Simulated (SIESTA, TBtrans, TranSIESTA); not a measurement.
## Green-function transport: 2 layers of Pd in Cu(111), on the host's in-plane sites (relaxed at zero bias, lead layers held)

A study of how the conductance of 2 layers of Pd in Cu(111), on the host's in-plane sites (relaxed at zero bias, lead layers held) changes with the level of theory. The current runs along the third cell vector; the first and last atoms are layers of the leads.

Program: SIESTA 5.4.2, TranSIESTA 5.4.2 and TBtrans 5.4.2. Level of theory: PBE, numerical atomic orbitals (DZP), PseudoDojo norm-conserving files converted to PSML; other levels are named step by step, in the first sound run; inputs show where later runs differ. Results are calculated unless marked as measured.

In doubt: a PseudoDojo file used here is known to give poor structures and forces, which bears on pressures, cells, forces and phonons.

## Step 1: The starting structure

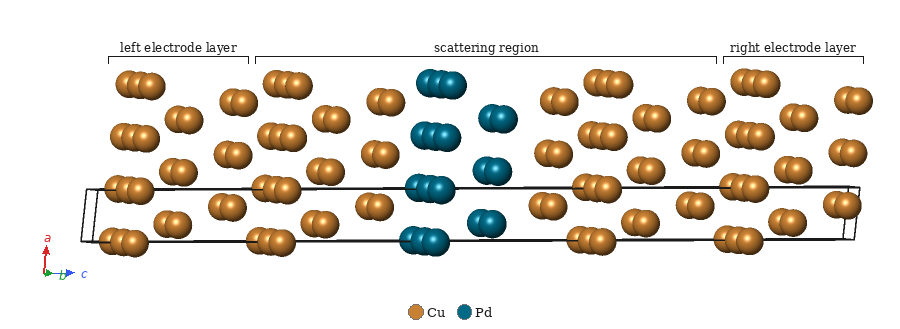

Start, viewed from the side, with the c axis across the page; copper orange, palladium blue. 3×2×1 cells are drawn. Some periodic images of atoms are drawn too.

The cell holds 15 atoms: 13 Cu and 2 Pd. Its edges and angles: a = 2.574 Å, b = 2.574 Å, c = 32.651 Å, α = 90.0°, β = 90.0°, γ = 60.0°. Regions: left electrode layer, 3 atoms (3 Cu); scattering region, 9 atoms (7 Cu and 2 Pd); right electrode layer, 3 atoms (3 Cu). The structure's axis is c.

## Step 2: Relaxing the channel

Contact distances set the coupling to the leads, so they are relaxed before any transport step; the lead layers are held so that they stay copies of the electrode cell.

The input, RELAX.fdf:

```
SystemLabel RELAX
NumberOfAtoms 15
NumberOfSpecies 2
%block ChemicalSpeciesLabel
  1 29 Cu
  2 46 Pd
%endblock ChemicalSpeciesLabel
LatticeConstant 1.0 Ang
%block LatticeVectors
  2.573869 0.000000 0.000000
  1.286934 2.229036 0.000000
  0.000000 0.000000 32.650559
%endblock LatticeVectors
AtomicCoordinatesFormat Ang
%block AtomicCoordinatesAndAtomicSpecies
  0.000000 0.000000 1.050777 1
  1.286934 0.743012 3.152332 1
  2.573869 1.486024 5.253887 1
  0.000000 0.000000 7.355442 1
  1.286934 0.743012 9.456997 1
  2.573869 1.486024 11.558552 1
  0.000000 0.000000 13.941916 2
  1.286934 0.743012 16.607088 2
  2.573869 1.486024 18.990452 1
  0.000000 0.000000 21.092007 1
  1.286934 0.743012 23.193562 1
  2.573869 1.486024 25.295117 1
  0.000000 0.000000 27.396672 1
  1.286934 0.743012 29.498227 1
  2.573869 1.486024 31.599782 1
%endblock AtomicCoordinatesAndAtomicSpecies
XC.Functional GGA
XC.Authors PBE
PAO.BasisSize DZP
PAO.EnergyShift 0.01 Ry
PAO.SplitNorm 0.15
Mesh.Cutoff 250 Ry
ElectronicTemperature 800 K
Spin non-polarized
MaxSCFIterations 70
SCF.MustConverge true
SCF.DM.Tolerance 0.001
SCF.H.Tolerance 0.01 eV
SCF.Mixer.Method Pulay
SCF.Mixer.Weight 0.05
SCF.Mixer.History 10
WriteMullikenPop 1
%block kgrid.MonkhorstPack
  6 0 0 0.0
  0 6 0 0.0
  0 0 2 0.0
%endblock kgrid.MonkhorstPack
Diag.ParallelOverK true
MD.TypeOfRun Broyden
MD.Steps 16
MD.MaxForceTol 0.08 eV/Ang
MD.MaxDispl 0.15 Ang
Geometry.Must.Converge false
WriteForces true
WriteMDXmol true
%block Geometry.Constraints
  atom [1 -- 3]
  atom [13 -- 15]
%endblock Geometry.Constraints
```

Command:

```bash
> OMP_NUM_THREADS=1 mpirun -n 4 siesta RELAX.fdf > relax.out
```

What it wrote:

```text
[set-up: chosen lines alone; mixer, timer, moment and ruler lines and repeats of a warning are left out throughout]
                           *  WELCOME TO SIESTA  *
reinit: Reading from file RELAX.fdf
reinit: System Label: RELAX
Semicore shell(s) with  8 electrons included in the valence for Cu
Semicore shell(s) with  8 electrons included in the valence for Pd
%block PAO.Basis                 # Define Basis set
# WARNING: This information might be incomplete!
Cu                    5                    # Species label, number of l-shells
 n=3   0   1                         # n, l, Nzeta
   2.152
   1.000
 n=4   0   2                         # n, l, Nzeta
   6.292      4.520
   1.000      1.000
 n=3   1   1                         # n, l, Nzeta
   2.384
   1.000
 n=4   1   1                         # n, l, Nzeta
   6.292
   1.000
 n=3   2   2                         # n, l, Nzeta
   4.057      2.474
   1.000      1.000
Pd                    5                    # Species label, number of l-shells
 n=4   0   1                         # n, l, Nzeta
   2.568
   1.000
 n=5   0   2                         # n, l, Nzeta
   7.504      5.540
   1.000      1.000
 n=4   1   1                         # n, l, Nzeta
   2.914
   1.000
 n=5   1   1                         # n, l, Nzeta
   7.504
   1.000
 n=4   2   2                         # n, l, Nzeta
   4.908      3.224
   1.000      1.000
%endblock PAO.Basis
siesta: System type = bulk
initatomlists: Number of atoms, orbitals, and projectors:     15   285   270
redata: Spin configuration                          = none
redata: Mesh Cutoff                                 =   250.0000 Ry
redata: Max. number of SCF Iter                     =       70
Total number of electrons:   283.000000
siesta: k-grid: Number of k-points = 46
  [ 1 -- 3 ]
  [ 13 -- 15 ]
                        Begin Broyden opt. move =      0
Attempting to read DM from file... Failed...
InitMesh: MESH = 24 x 24 x 320 = 184320
InitMesh: Mesh cutoff (required, used) =   250.000   265.473 Ry
[...]
iscf     Eharris(eV)        E_KS(eV)     FreeEng(eV)     dDmax    Ef(eV) dHmax(eV)
   scf:    1   -70454.417894   -73124.446262   -73124.745353  2.185988  3.432525369.165637
   scf:    2   170315.979384     1842.946177     1842.806186 17.520403  8.331934**********
   scf:    3   -53429.295095   -72995.219799   -72995.479331 17.946712  2.025609450.785660
   scf:    4   -73636.625221   -74056.152728   -74056.391442  0.496996  1.685000114.940459
   scf:    5   -73352.244692   -74089.342155   -74089.537709  0.533896  0.587479185.015682
   scf:    6   -74166.789774   -74360.386227   -74360.547329  0.331976  0.213920 57.100095
   scf:    7   -74316.186731   -74354.020512   -74354.173031  0.122084 -0.045829 79.827802
   scf:    8   -74412.905323   -74403.739219   -74403.888552  0.236194 -0.660575 53.105751
   scf:    9   -74352.744848   -74402.001859   -74402.140343  0.290348 -1.408595 51.486570
   scf:   10   -74373.818585   -74413.705063   -74413.813592  0.193486 -1.568940 50.172376
   scf:   11   -74237.343914   -74376.645942   -74376.784255  0.231204 -1.455040 83.054115
   scf:   12   -74410.182293   -74426.948836   -74427.061857  0.208156 -1.636347 18.264228
[... 195 or more further cycles, with the geometry moves between them ...]
   scf:    1   -74426.782566   -74428.510642   -74428.622159  0.007730 -1.725531 10.337522
   scf:    2    -1955.924394   -50312.434498   -50312.664933  9.447692  2.600822**********
   scf:    3   -74586.466838   -74428.515573   -74428.621166  9.436924 -1.717631  7.899303
   scf:    4   -74428.437861   -74429.022347   -74429.131339  0.016180 -1.724661  7.111586
   scf:    5   -74429.380719   -74429.356204   -74429.466314  0.006527 -1.725851  0.718742
   scf:    6   -74429.371939   -74429.365586   -74429.475927  0.000852 -1.726432  0.412876
   scf:    7   -74429.369777   -74429.368006   -74429.478438  0.000490 -1.726856  0.274124
   scf:    8   -74429.370068   -74429.369577   -74429.480086  0.000460 -1.727586  0.076208
   scf:    9   -74429.369581   -74429.369603   -74429.480145  0.000081 -1.727732  0.051206
   scf:   10   -74429.369365   -74429.369576   -74429.480174  0.000155 -1.728036  0.036792
   scf:   11   -74429.369640   -74429.369635   -74429.480208  0.000130 -1.727893  0.010347
   scf:   12   -74429.369641   -74429.369639   -74429.480212  0.000065 -1.727924  0.004570
SCF Convergence by DM+H criterion
max |DM_out - DM_in|         :     0.0000652574
max |H_out - H_in|      (eV) :     0.0045704822
SCF cycle converged after 12 iterations
[...]
siesta: E_KS(eV) =           -74429.3696
[...]
Max    0.076466    constrained
[...]
outcoor: Relaxed atomic coordinates (Ang):
[...]
siesta: Final energy (eV):
siesta:  Band Struct. =  -10297.209406
siesta:       Kinetic =   33221.674009
siesta:       Hartree =   23922.679563
siesta:         Edftu =       0.000000
siesta:       Eso     =       0.000000
siesta:    Ext. field =       0.000000
siesta:         Exch. =   -8916.391906
siesta:         Corr. =    -480.711885
siesta:     Bulk bias =       0.000000
siesta:   Exch.-corr. =   -9397.103791
siesta:  Ion-electron =  -81885.134526
siesta:       Ion-ion =  -40291.484894
siesta:       Ekinion =       0.000000
siesta: D3 dispersion =       0.000000
siesta:         Total =  -74429.369639
siesta:         Fermi =      -1.727924
siesta: Atomic forces (eV/Ang):
siesta:      1    0.000004    0.000002    0.003678
siesta:      2   -0.000004   -0.000004   -0.010501
siesta:      3    0.000001    0.000001    0.166175
siesta:      4    0.000008    0.000003    0.000525
siesta:      5    0.000013    0.000007   -0.009560
siesta:      6    0.000087    0.000051    0.033700
siesta:      7   -0.000001   -0.000000    0.063822
siesta:      8   -0.000011   -0.000005   -0.076466
siesta:      9   -0.000016   -0.000008   -0.024109
siesta:     10   -0.000156   -0.000090    0.003835
siesta:     11    0.000018    0.000012   -0.039989
siesta:     12   -0.000003   -0.000002   -0.007042
siesta:     13    0.000007    0.000004   -0.096036
siesta:     14   -0.000001   -0.000002    0.004119
siesta:     15   -0.000003   -0.000001   -0.001596
siesta: ----------------------------------------
siesta:    Tot   -0.000059   -0.000032    0.010556
[...]
WARNING: BASIS_ENTHALPY and BASIS_HARRIS_ENTHALPY files are deprecated. They will be removed in future releases.
[...]
Mulliken Atomic Populations:
Atom #   charge [q] valence [e]  Species
     1     0.000112   18.999888  Cu
     2    -0.005304   19.005304  Cu
     3    -0.001237   19.001237  Cu
     4     0.004270   18.995730  Cu
     5    -0.008865   19.008865  Cu
     6     0.076613   18.923387  Cu
     7    -0.065570   18.065570  Pd
     8    -0.066748   18.066748  Pd
     9     0.078566   18.921434  Cu
    10    -0.008387   19.008387  Cu
    11    -0.001074   19.001074  Cu
    12     0.000729   18.999271  Cu
    13    -0.000394   19.000394  Cu
    14    -0.002840   19.002840  Cu
    15     0.000128   18.999872  Cu
--------------------
 Total    -0.000000
[...]
Job completed
Job completed
```

The job ended after 6.9 min (4 MPI ranks of Arm Neoverse V1, shared host; peak memory 0.88 GiB).

Step by step:

```csv
step,energy less that of the first step (eV)
1,0.0000
2,-0.0199
3,-0.0998
4,-0.1005
5,-0.1265
6,-0.1456
7,-0.1091
8,-0.1566
9,-0.1371
10,-0.1709
11,-0.1779
12,-0.1778
13,-0.1797
```

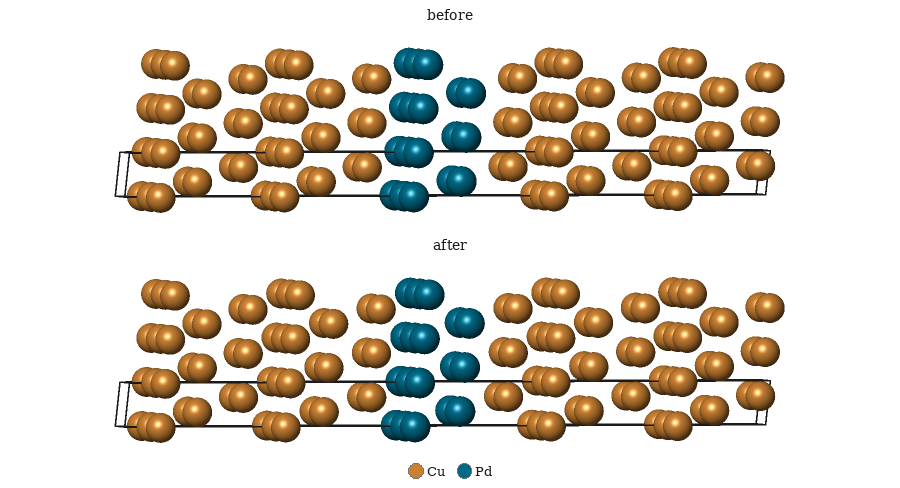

Before and after, at one scale.

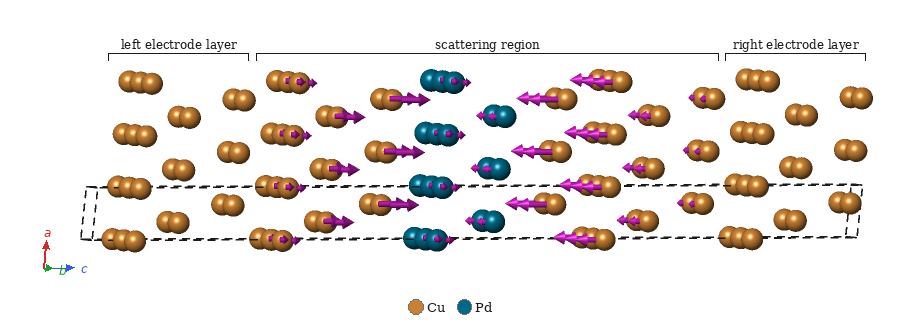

Displacements in the relaxation, exaggerated; the longest in the cell stands for 0.23 Å. 3×2×1 cells are drawn. Some periodic images of atoms are drawn too.

The atoms that moved most (Å):

```csv
atom,dx,dy,dz,length
Cu9,0.000,0.000,-0.233,0.233
Cu6,0.000,0.000,0.227,0.227
Cu10,0.000,0.000,-0.159,0.159
Cu5,0.000,0.000,0.149,0.149
Cu11,0.000,0.000,-0.090,0.090
Cu4,0.000,0.000,0.069,0.069
Pd8,0.000,0.000,-0.067,0.067
Pd7,0.000,0.000,0.065,0.065
```

The relaxed structure:

```xyz
15
Lattice="2.5739 0.0000 0.0000 1.2869 2.2290 0.0000 0.0000 0.0000 32.6506" Properties=species:S:1:pos:R:3 pbc="T T T"
Cu    0.0000    0.0000    1.0508
Cu    1.2869    0.7430    3.1523
Cu    2.5739    1.4860    5.2539
Cu    0.0000    0.0000    7.4249
Cu    1.2869    0.7430    9.6064
Cu    2.5738    1.4860   11.7853
Pd    0.0001    0.0000   14.0071
Pd    1.2869    0.7430   16.5397
Cu    2.5739    1.4860   18.7577
Cu    0.0001    0.0000   20.9326
Cu    1.2869    0.7430   23.1037
Cu    2.5739    1.4860   25.2489
Cu    0.0000    0.0000   27.3967
Cu    1.2869    0.7430   29.4982
Cu    2.5739    1.4860   31.5998
```

This step gave:

```yaml
free_energy: -74429.4802 eV
fermi_energy: -1.728 eV
orbitals: 285
largest_force_component_on_a_free_atom: 0.07647 eV/Å
geometry_steps: 14
```

The path lists 13 of the run's 14 geometries; the energy of the last one is missing from the table. From the first geometry to the last the energy changes by -0.179 eV.

## Step 3: Bulk run of the lead

This step: PBE, numerical atomic orbitals (DZP), PseudoDojo norm-conserving files converted to PSML; periodic bulk run (SIESTA 5.4.2).

System of this step: principal layer of the lead. It takes space group Fm-3m (No. 225, cubic). The conventional cell has a = 3.640 Å, b = 3.640 Å, c = 3.640 Å, α = 90.00°, β = 90.00°, γ = 90.00°. Nearest to Cu lie 12 Cu at 2.57 Å.

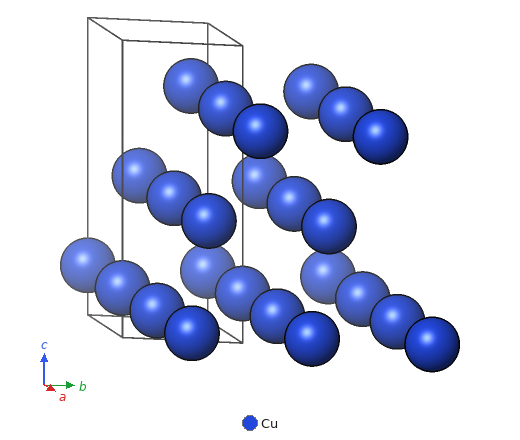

The cell of this step (copper blue). 3×2×1 cells are drawn. Some periodic images of atoms are drawn too.

The half-infinite leads enter through self-energies, which come from the Hamiltonian of one bulk principal layer. This run also gives the lead's Fermi level, to which the junction is matched.

The input, ELEC.fdf:

```
SystemLabel ELEC
NumberOfAtoms 3
NumberOfSpecies 2
%block ChemicalSpeciesLabel
  1 29 Cu
  2 46 Pd
%endblock ChemicalSpeciesLabel
LatticeConstant 1.0 Ang
%block LatticeVectors
  2.573869 0.000000 0.000000
  1.286934 2.229036 0.000000
  0.000000 0.000000 6.304665
%endblock LatticeVectors
AtomicCoordinatesFormat Ang
%block AtomicCoordinatesAndAtomicSpecies
  0.000000 0.000000 1.050777 1
  1.286934 0.743012 3.152332 1
  2.573869 1.486024 5.253887 1
%endblock AtomicCoordinatesAndAtomicSpecies
XC.Functional GGA
XC.Authors PBE
PAO.BasisSize DZP
PAO.EnergyShift 0.01 Ry
PAO.SplitNorm 0.15
Mesh.Cutoff 300 Ry
ElectronicTemperature 300 K
Spin non-polarized
MaxSCFIterations 200
SCF.MustConverge true
SCF.DM.Tolerance 0.0001
SCF.H.Tolerance 0.001 eV
SCF.Mixer.Method Pulay
SCF.Mixer.Weight 0.05
SCF.Mixer.History 10
WriteMullikenPop 1
%block kgrid.MonkhorstPack
  10 0 0 0.0
  0 10 0 0.0
  0 0 16 0.0
%endblock kgrid.MonkhorstPack
Diag.ParallelOverK true
TS.HS.Save true
TS.DE.Save true
```

Command:

```bash
> OMP_NUM_THREADS=1 mpirun -n 4 siesta ELEC.fdf > dzp.lead.out
```

What it wrote:

```text
[set-up: chosen lines alone; mixer, timer, moment and ruler lines and repeats of a warning are left out throughout]
                           *  WELCOME TO SIESTA  *
reinit: Reading from file ELEC.fdf
reinit: System Label: ELEC
Semicore shell(s) with  8 electrons included in the valence for Cu
Semicore shell(s) with  8 electrons included in the valence for Pd
%block PAO.Basis                 # Define Basis set
# WARNING: This information might be incomplete!
Cu                    5                    # Species label, number of l-shells
 n=3   0   1                         # n, l, Nzeta
   2.152
   1.000
 n=4   0   2                         # n, l, Nzeta
   6.292      4.520
   1.000      1.000
 n=3   1   1                         # n, l, Nzeta
   2.384
   1.000
 n=4   1   1                         # n, l, Nzeta
   6.292
   1.000
 n=3   2   2                         # n, l, Nzeta
   4.057      2.474
   1.000      1.000
Pd                    5                    # Species label, number of l-shells
 n=4   0   1                         # n, l, Nzeta
   2.568
   1.000
 n=5   0   2                         # n, l, Nzeta
   7.504      5.540
   1.000      1.000
 n=4   1   1                         # n, l, Nzeta
   2.914
   1.000
 n=5   1   1                         # n, l, Nzeta
   7.504
   1.000
 n=4   2   2                         # n, l, Nzeta
   4.908      3.224
   1.000      1.000
%endblock PAO.Basis
siesta: System type = bulk
initatomlists: Number of atoms, orbitals, and projectors:      3    57    54
redata: Spin configuration                          = none
redata: Mesh Cutoff                                 =   300.0000 Ry
redata: Max. number of SCF Iter                     =      200
Total number of electrons:    57.000000
siesta: k-grid: Number of k-points = 860
Attempting to read DM from file... Failed...
InitMesh: MESH = 24 x 24 x 72 = 41472
InitMesh: Mesh cutoff (required, used) =   300.000   320.398 Ry
[...]
iscf     Eharris(eV)        E_KS(eV)     FreeEng(eV)     dDmax    Ef(eV) dHmax(eV)
   scf:    1   -15344.131937   -15433.377579   -15433.385290  1.852031  3.752233 26.736284
   scf:    2   -15457.492676   -15445.823510   -15445.830769  0.358534  2.918923 22.424273
   scf:    3   -15483.107431   -15474.978180   -15474.980257  1.241837 -0.849146  0.224823
   scf:    4   -15474.995008   -15474.990156   -15474.992374  0.023111 -0.817094  0.262112
   scf:    5   -15474.980132   -15474.987189   -15474.989606  0.070566 -0.986134  0.273293
   scf:    6   -15474.995264   -15474.992288   -15474.994626  0.016340 -0.992355  0.074581
   scf:    7   -15474.987157   -15474.990872   -15474.993134  0.008142 -1.040005  0.177979
   scf:    8   -15474.993247   -15474.992580   -15474.994893  0.005737 -1.014231  0.011071
mix: Pulay -- inversion failed, > SVD [rank/size] 4 / 7
   scf:    9   -15474.992582   -15474.992583   -15474.994900  0.000868 -1.014512  0.002954
   scf:   10   -15474.992583   -15474.992583   -15474.994900  0.000024 -1.014362  0.002208
   scf:   11   -15474.992583   -15474.992583   -15474.994900  0.000024 -1.014256  0.002043
   scf:   12   -15474.992583   -15474.992583   -15474.994900  0.000310 -1.012719  0.000623
   scf:   13   -15474.992583   -15474.992584   -15474.994899  0.000277 -1.013174  0.003967
   scf:   14   -15474.992583   -15474.992583   -15474.994900  0.000167 -1.012782  0.000613
   scf:   15   -15474.992583   -15474.992583   -15474.994900  0.000033 -1.012716  0.000002
SCF Convergence by DM+H criterion
max |DM_out - DM_in|         :     0.0000325302
max |H_out - H_in|      (eV) :     0.0000022302
SCF cycle converged after 15 iterations
[...]
siesta: E_KS(eV) =           -15474.9926
[...]
Max    0.000018    constrained
[...]
siesta: Final energy (eV):
siesta:  Band Struct. =   -2094.296909
siesta:       Kinetic =    7095.382599
siesta:       Hartree =    4651.602925
siesta:         Edftu =       0.000000
siesta:       Eso     =       0.000000
siesta:    Ext. field =       0.000000
siesta:         Exch. =   -1806.920002
siesta:         Corr. =     -95.827488
siesta:     Bulk bias =       0.000000
siesta:   Exch.-corr. =   -1902.747491
siesta:  Ion-electron =  -16525.326271
siesta:       Ion-ion =   -8793.904346
siesta:       Ekinion =       0.000000
siesta: D3 dispersion =       0.000000
siesta:         Total =  -15474.992583
siesta:         Fermi =      -1.012716
[...]
WARNING: BASIS_ENTHALPY and BASIS_HARRIS_ENTHALPY files are deprecated. They will be removed in future releases.
[...]
Mulliken Atomic Populations:
Atom #   charge [q] valence [e]  Species
     1    -0.000000   19.000000  Cu
     2     0.000000   19.000000  Cu
     3    -0.000000   19.000000  Cu
--------------------
 Total    -0.000000
[...]
Job completed
Job completed
```

The job ended after 15 s (4 MPI ranks; peak memory 0.66 GiB).

Numbers from this step:

| Item | Value |
| --- | --- |
| free energy | -15474.9949 eV |
| Fermi energy | -1.013 eV |
| orbitals | 57 |
| largest coupling past the next principal layer | 0 eV |

SIESTA lists orbital radii in bohr. The longest on the lead's atoms, 6.29 bohr, is 3.33 Å, so two such orbitals overlap up to 6.66 Å; the nearest atoms of layers two apart are 8.54 Å apart. The projectors of the pseudopotentials let the Hamiltonian reach a little farther than the overlap.

A principal layer may touch only the next one. The stored Hamiltonian has no element past the next layer.

[end of part 1 of 3]

[Logs are printed without paths, hosts, clocks, repeated set-up lines and the standing remarks that a program may print on its own settings, such as how far it seeks lower states.]

[Hosts, paths, dates, database ids (printed as entryN), source tags and the programs' standing remarks are cut or masked in the printed files.]

[The hand estimate by Mott's formula is printed only where it lies within 25 % of the full integral.]
